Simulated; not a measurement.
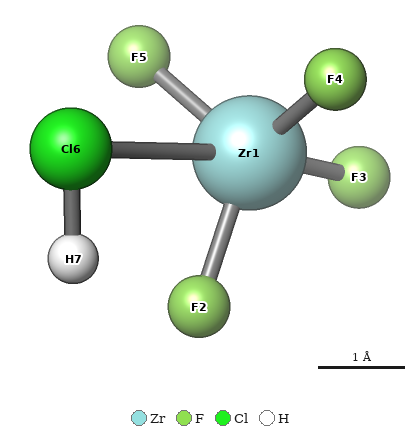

The structure as given in the input (ball-and-stick view, seen at a tilt; atoms are numbered from 1 in the order of the input). Sticks mark near contacts. Bond lengths as drawn: Cl–H 1.29 Å, Cl–Zr 3.01 Å and F–Zr 1.90 to 1.93 Å.

**ZrHClF₄: nudged elastic band**

ZrHClF₄, computed with RKS r2SCAN/def2-SVP.

One setting was made poor on purpose. It belongs to a series of runs on one base structure; here: band between the two ends. Figures and captions count atoms from 1; the log counts them from 0 in places.

**The program's output**
```
Engine: dft, aarch64-unknown-linux-gnu
Functional definition: r2SCAN
  parameter k0 = 0.174
  parameter k1 = 0.065
  parameter a1 = 4.9479
  exchange = r2scan_x(k0 = k0, k1 = k1, a1 = a1)
  correlation = r2scan_c
1123 factors; their error is unknown
mean field evaluation 1: about -24672.2934 eV, gradient 6.8e1 eV
mean field evaluation 2: about -24610.1993 eV, gradient 2.1e2 eV
mean field evaluation 4: about -24679.5199 eV, gradient 7.9e0 eV
mean field evaluation 8: about -24679.6417 eV, gradient 1.4e-1 eV
mean field evaluation 16: about -24679.5889 eV, gradient 4.3e-5 eV
mean field -24679.58893652 eV, -906.9581649909 hartree, gradient 4.1e-5 eV, S^2 0.000000; 0 other end points of the search recorded, 0 dependent functions left out
the calculation of the forces begins
reference -24679.58896756 eV, -906.9581661316 hartree; 33, 33 occupied and 77, 77 virtual orbitals, 1123 factors
1123 factors; their error is unknown
mean field evaluation 32: about -24679.5914 eV, gradient 2.3e-3 eV
mean field -24679.59143871 eV, -906.9582569447 hartree, gradient 1.8e-5 eV, S^2 0.000000; 0 other end points of the search recorded, 0 dependent functions left out
[... from here on the field's lines of each further geometry are left out, up to the last ...]
NEB iter   1: max|band force component| = 3.233e0 eV/Å  barrier→ = 2.2811 eV  barrier← = 2.2836 eV  Δτ_max = 0.2000 Å  (272 SCF iters)
NEB iter   2: max|band force component| = 1.823e0 eV/Å  barrier→ = 0.9878 eV  barrier← = 0.9903 eV  Δτ_max = 0.1948 Å  (246 SCF iters)
NEB iter   3: max|band force component| = 1.002e0 eV/Å  barrier→ = 0.5069 eV  barrier← = 0.5094 eV  Δτ_max = 0.2000 Å  (240 SCF iters)
NEB iter   4: max|band force component| = 7.346e-1 eV/Å  barrier→ = 0.3227 eV  barrier← = 0.3252 eV  Δτ_max = 0.2000 Å  (226 SCF iters)
NEB iter   5: max|band force component| = 8.453e-1 eV/Å  barrier→ = 0.2687 eV  barrier← = 0.2712 eV  Δτ_max = 0.1008 Å  (233 SCF iters)
NEB iter   6: max|band force component| = 3.272e-1 eV/Å  barrier→ = 0.2567 eV  barrier← = 0.2592 eV  CI = image 3  Δτ_max = 0.1154 Å  (216 SCF iters)
NEB iter   7: max|band force component| = 3.149e-1 eV/Å  barrier→ = 0.2536 eV  barrier← = 0.2561 eV  CI = image 3  Δτ_max = 0.0631 Å  (222 SCF iters)
NEB iter   8: max|band force component| = 3.098e-1 eV/Å  barrier→ = 0.2556 eV  barrier← = 0.2581 eV  CI = image 3  Δτ_max = 0.0425 Å  (217 SCF iters)
NEB iter   9: max|band force component| = 2.709e-1 eV/Å  barrier→ = 0.2534 eV  barrier← = 0.2559 eV  CI = image 3  Δτ_max = 0.0545 Å  (218 SCF iters)
the calculation of the forces begins
reference -24679.56788658 eV, -906.9573914200 hartree; 33, 33 occupied and 77, 77 virtual orbitals, 1123 factors
1123 factors; their error is unknown
mean field -24679.33573726 eV, -906.9488600896 hartree, gradient 1.9e-5 eV, S^2 0.000000; 1 other end points of the search recorded, 0 dependent functions left out
the calculation of the forces begins
reference -24679.33576886 eV, -906.9488612509 hartree; 33, 33 occupied and 77, 77 virtual orbitals, 1123 factors
NEB iter  10: max|band force component| = 1.912e-1 eV/Å  barrier→ = 0.2532 eV  barrier← = 0.2557 eV  CI = image 3  Δτ_max = 0.0000 Å  (416 SCF iters)
```

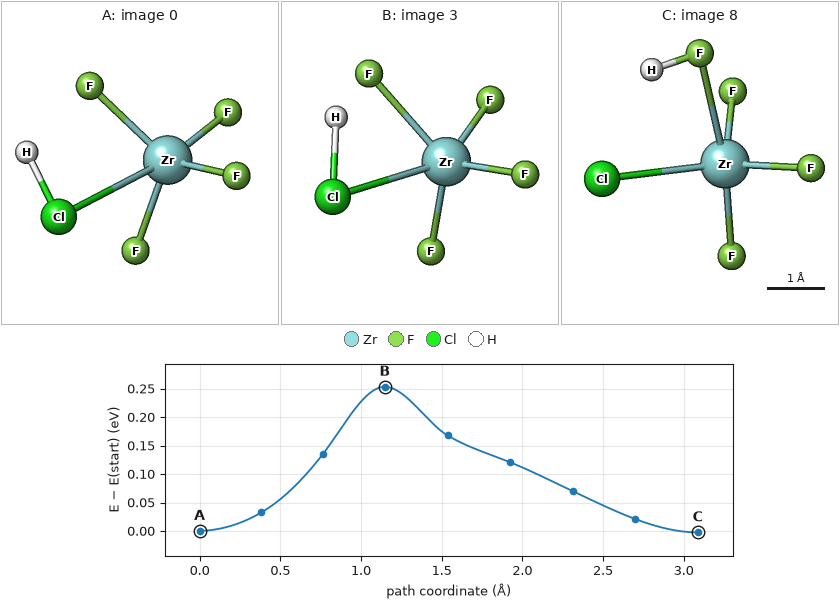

Images of the last band (counted from 0; ball-and-stick, seen at a tilt) above the energy along the path; the line is a cubic interpolation that uses the forces. The highest image is number 3, 0.253 eV above the start and 0.256 eV above the end (the climbing image); the end lies 0.003 eV below the start. The path is 3.09 Å long. The band converged in 10 iterations.

```
Total energy: -24679.33576886 eV, -906.9488612509 hartree
Atom 0 at    -0.267721    -0.000213    -0.022604 Å, force     0.000362    -0.004949     0.013792 eV/Å
Atom 1 at    -0.085533    -0.142168     2.073075 Å, force    -0.016475     0.010368    -0.017470 eV/Å
Atom 2 at     1.620211     0.105495    -0.108194 Å, force     0.002557    -0.005349     0.003810 eV/Å
Atom 3 at    -0.736355     1.510555    -1.058991 Å, force    -0.000843     0.007485    -0.005160 eV/Å
Atom 4 at    -0.661164    -1.595127    -0.955309 Å, force    -0.002532    -0.000025    -0.006361 eV/Å
Atom 5 at    -2.569024     0.155535     1.331366 Å, force     0.007024    -0.007929    -0.001443 eV/Å
Atom 6 at    -1.285217    -0.034078     2.116656 Å, force     0.009906     0.000400     0.012833 eV/Å
Dipole moment:    -0.070755    -0.013383     0.236873 e Å
this run last wrote the band of iteration 10 to [file]
```

**The last band as extended XYZ (Å, eV, eV/Å)**
```
7
Properties=species:S:1:pos:R:3:forces:R:3 image=0 energy=-24679.58894
Zr    0.0323    0.0000   -0.0079    0.0017   0.0000   0.0275
F     0.1846    0.0000    1.9151   -0.0025   0.0000  -0.0289
F     1.8474    0.0000   -0.5592    0.0133   0.0000  -0.0006
F    -0.6612    1.5960   -0.7817   -0.0056   0.0132  -0.0008
F    -0.6612   -1.5960   -0.7817   -0.0056  -0.0132  -0.0008
Cl   -2.7083    0.0000    1.2478   -0.0003   0.0000  -0.0083
H    -2.0184    0.0000    2.3436   -0.0010   0.0000   0.0118
7
Properties=species:S:1:pos:R:3:forces:R:3 image=1 energy=-24679.55632
Zr   -0.0388   -0.0092   -0.0035    0.0466   0.0004   0.0018
F     0.0819   -0.0710    1.9388    0.0361   0.0232  -0.0266
F     1.8099    0.0553   -0.4067    0.0355  -0.0183  -0.0740
F    -0.7074    1.5548   -0.8575    0.0098   0.0178   0.0455
F    -0.6542   -1.6047   -0.8356   -0.0006  -0.0038   0.0303
Cl   -2.7024    0.0836    1.3137   -0.0262  -0.0226  -0.0183
H    -1.7737   -0.0088    2.2268   -0.1011   0.0033   0.0413
7
Properties=species:S:1:pos:R:3:forces:R:3 image=2 energy=-24679.45318
Zr   -0.1428   -0.0093    0.0012    0.1218  -0.0126   0.0185
F     0.0018   -0.1272    1.9853    0.0930   0.0236  -0.0893
F     1.7271    0.0947   -0.2391    0.1075  -0.0163  -0.1376
F    -0.7315    1.5206   -0.9613   -0.0010   0.0086   0.0960
F    -0.6560   -1.5964   -0.9033   -0.0001  -0.0027   0.0569
Cl   -2.6386    0.1341    1.3613   -0.0688  -0.0187   0.0346
H    -1.5447   -0.0165    2.1318   -0.2524   0.0179   0.0209
7
Properties=species:S:1:pos:R:3:forces:R:3 image=3 energy=-24679.33574
Zr   -0.2677   -0.0002   -0.0226    0.0004  -0.0049   0.0138
F    -0.0855   -0.1422    2.0731   -0.0165   0.0104  -0.0175
F     1.6202    0.1055   -0.1082    0.0026  -0.0053   0.0038
F    -0.7364    1.5106   -1.0590   -0.0008   0.0075  -0.0052
F    -0.6612   -1.5951   -0.9553   -0.0025   0.0000  -0.0064
Cl   -2.5690    0.1555    1.3314    0.0070  -0.0079  -0.0014
H    -1.2852   -0.0341    2.1167    0.0099   0.0004   0.0128
7
Properties=species:S:1:pos:R:3:forces:R:3 image=4 energy=-24679.42104
Zr   -0.3769    0.0242   -0.0747   -0.0533  -0.0234  -0.0088
F    -0.0904   -0.2141    2.1468    0.0316   0.0246   0.0240
F     1.5175    0.1550    0.0044   -0.0727   0.0193   0.0925
F    -0.7473    1.4881   -1.2075    0.0105  -0.0114  -0.0747
F    -0.6625   -1.6047   -0.9829   -0.0038   0.0126  -0.0469
Cl   -2.5380    0.2276    1.2339   -0.0266   0.0496  -0.0512
H    -1.0873   -0.0760    2.2559    0.1144  -0.0712   0.0651
7
Properties=species:S:1:pos:R:3:forces:R:3 image=5 energy=-24679.46822
Zr   -0.4141    0.0635   -0.1023   -0.0220  -0.0779  -0.0383
F    -0.1093   -0.4002    2.1478    0.1902  -0.0173  -0.0096
F     1.4610    0.2874    0.1056   -0.0257   0.0486   0.0600
F    -0.7391    1.4318   -1.3645   -0.0043  -0.0348  -0.0555
F    -0.6407   -1.6141   -0.9423    0.0050   0.0478  -0.0043
Cl   -2.5090    0.4021    1.1900   -0.0159   0.1012   0.0044
H    -1.0336   -0.1705    2.3417   -0.1271  -0.0675   0.0432
7
Properties=species:S:1:pos:R:3:forces:R:3 image=6 energy=-24679.51884
Zr   -0.4225    0.0873   -0.1141   -0.0086   0.0106  -0.0043
F    -0.1439   -0.5572    2.1274   -0.0205  -0.0477  -0.0052
F     1.4242    0.4179    0.1762   -0.0188   0.0553   0.0230
F    -0.7401    1.3204   -1.5112   -0.0051  -0.0323  -0.0456
F    -0.6316   -1.6368   -0.8609    0.0067  -0.0028   0.0207
Cl   -2.4377    0.6278    1.1994    0.0221   0.0689   0.0034
H    -1.0332   -0.2594    2.3592    0.0242  -0.0521   0.0079
7
Properties=species:S:1:pos:R:3:forces:R:3 image=7 energy=-24679.56786
Zr   -0.4265    0.1251   -0.1241   -0.0026   0.0122  -0.0060
F    -0.2082   -0.7342    2.0791   -0.0079  -0.0507  -0.0185
F     1.3821    0.5572    0.2519   -0.0153   0.0444   0.0148
F    -0.7351    1.2270   -1.6299   -0.0046  -0.0271  -0.0298
F    -0.6085   -1.6402   -0.7832    0.0070  -0.0015   0.0241
Cl   -2.3489    0.8256    1.2131    0.0241   0.0489   0.0063
H    -1.0397   -0.3604    2.3691   -0.0006  -0.0262   0.0091
7
Properties=species:S:1:pos:R:3:forces:R:3 image=8 energy=-24679.59144
Zr   -0.4274    0.1622   -0.1294   -0.0100   0.0092   0.0037
F    -0.2976   -0.9079    2.0018    0.0089  -0.0081   0.0037
F     1.3294    0.7048    0.3326    0.0036   0.0038  -0.0035
F    -0.7422    1.1368   -1.7206    0.0022  -0.0015  -0.0011
F    -0.5502   -1.6326   -0.7272   -0.0017  -0.0028  -0.0054
Cl   -2.2439    1.0010    1.2485    0.0071  -0.0026  -0.0077
H    -1.0529   -0.4642    2.3704   -0.0101   0.0019   0.0103
```

The run was set up as follows.

**The input**
```yaml
crystal:
  periodic: [false, false, false]
  atoms:
    - { symbol: Zr, position_ang: [0.032333, 0.0, -0.007927] }
    - { symbol: F, position_ang: [0.184629, 0.0, 1.915066] }
    - { symbol: F, position_ang: [1.84735, 0.0, -0.559215] }
    - { symbol: F, position_ang: [-0.661238, 1.595999, -0.781695] }
    - { symbol: F, position_ang: [-0.661238, -1.595999, -0.781695] }
    - { symbol: Cl, position_ang: [-2.708258, 0.0, 1.247838] }
    - { symbol: H, position_ang: [-2.01838, 0.0, 2.343627] }
basis:
  gaussian: { orbitals: def2-SVP }
hamiltonian:
  xc: r2scan
neb:
  order_check: false
  images: 7
  f_tol: 0.2
  max_iterations: 60
  final_atoms:
    - { symbol: Zr, position_ang: [-0.42738106, 0.16222105, -0.12943135] }
    - { symbol: F, position_ang: [-0.29760281, -0.90794548, 2.00178872] }
    - { symbol: F, position_ang: [1.32935703, 0.70478798, 0.33257371] }
    - { symbol: F, position_ang: [-0.7422266, 1.13681487, -1.72061513] }
    - { symbol: F, position_ang: [-0.55018241, -1.63264544, -0.72719204] }
    - { symbol: Cl, position_ang: [-2.24390692, 1.00099818, 1.24849747] }
    - { symbol: H, position_ang: [-1.05285923, -0.46423116, 2.37037762] }
  initial_path:
    images:
      - { positions_ang: [[0.032333, 0.0, -0.007927], [0.184629, 0.0, 1.915066], [1.84735, 0.0, -0.559215], [-0.661238, 1.595999, -0.781695], [-0.661238, -1.595999, -0.781695], [-2.708258, 0.0, 1.247838], [-2.01838, 0.0, 2.343627]] }
      - { positions_ang: [[0.02757586, 0.0, -0.00190575], [0.125458, 0.0, 2.02260978], [1.86005347, 0.0, -0.56703826], [-0.7210371, 1.60092425, -0.75353203], [-0.7210371, -1.60092425, -0.75353203], [-2.70286492, 0.0, 1.14336354], [-1.85295021, 0.0, 2.28603375]] }
      - { positions_ang: [[0.02281871, 0.0, 0.00411551], [0.066287, 0.0, 2.13015357], [1.87275694, 0.0, -0.57486152], [-0.7808362, 1.6058495, -0.72536907], [-0.7808362, -1.6058495, -0.72536907], [-2.69747183, 0.0, 1.03888907], [-1.68752042, 0.0, 2.22844051]] }
      - { positions_ang: [[0.01806157, 0.0, 0.01013676], [0.007116, 0.0, 2.23769735], [1.88546041, 0.0, -0.58268478], [-0.8406353, 1.61077475, -0.6972061], [-0.8406353, -1.61077475, -0.6972061], [-2.69207875, 0.0, 0.93441461], [-1.52209064, 0.0, 2.17084726]] }
      - { positions_ang: [[0.01330442, 0.0, 0.01615802], [-0.052055, 0.0, 2.34524113], [1.89816388, 0.0, -0.59050804], [-0.9004344, 1.6157, -0.66904314], [-0.9004344, -1.6157, -0.66904314], [-2.68668567, 0.0, 0.82994015], [-1.35666085, 0.0, 2.11325401]] }
      - { positions_ang: [[-0.09686695, 0.04055526, -0.02023932], [-0.11344195, -0.22698637, 2.25937803], [1.75596217, 0.17619699, -0.35973761], [-0.86088245, 1.49597872, -0.93193614], [-0.8128714, -1.61993636, -0.68358036], [-2.57599098, 0.25024954, 0.93457948], [-1.28071044, -0.11605779, 2.17753492]] }
      - { positions_ang: [[-0.20703832, 0.08111053, -0.05663667], [-0.1748289, -0.45397274, 2.17351493], [1.61376046, 0.35239399, -0.12896717], [-0.8213305, 1.37625743, -1.19482913], [-0.7253084, -1.62417272, -0.69811759], [-2.4652963, 0.50049909, 1.03921881], [-1.20476004, -0.23211558, 2.24181582]] }
      - { positions_ang: [[-0.31720969, 0.12166579, -0.09303401], [-0.23621585, -0.68095911, 2.08765183], [1.47155874, 0.52859098, 0.10180327], [-0.78177855, 1.25653615, -1.45772213], [-0.63774541, -1.62840908, -0.71265481], [-2.35460161, 0.75074863, 1.14385814], [-1.12880964, -0.34817337, 2.30609672]] }
      - { positions_ang: [[-0.42738106, 0.16222105, -0.12943135], [-0.29760281, -0.90794548, 2.00178872], [1.32935703, 0.70478798, 0.33257371], [-0.7422266, 1.13681487, -1.72061513], [-0.55018241, -1.63264544, -0.72719204], [-2.24390692, 1.00099818, 1.24849747], [-1.05285923, -0.46423116, 2.37037762]] }
```

Launched with:
```bash
dft run input.yaml --threads 4 --pin off --max-ram 5120MiB --backend cpu --events-out ev --progress --plain --runs-dir out
```

**Results in brief**

- outcome: converged
- highest image above the start: 0.253 eV
- highest image above the end: 0.256 eV
- hardware: 4 threads of Arm Neoverse V2, 24 GiB of memory available, shared host
- wall time: 2.9 min (CPU time 11 min)
- peak memory: 0.2 GiB

**Remarks**

A deliberately poor setting: loose force. Whether the highest image is a saddle point, and of what order, was not checked.
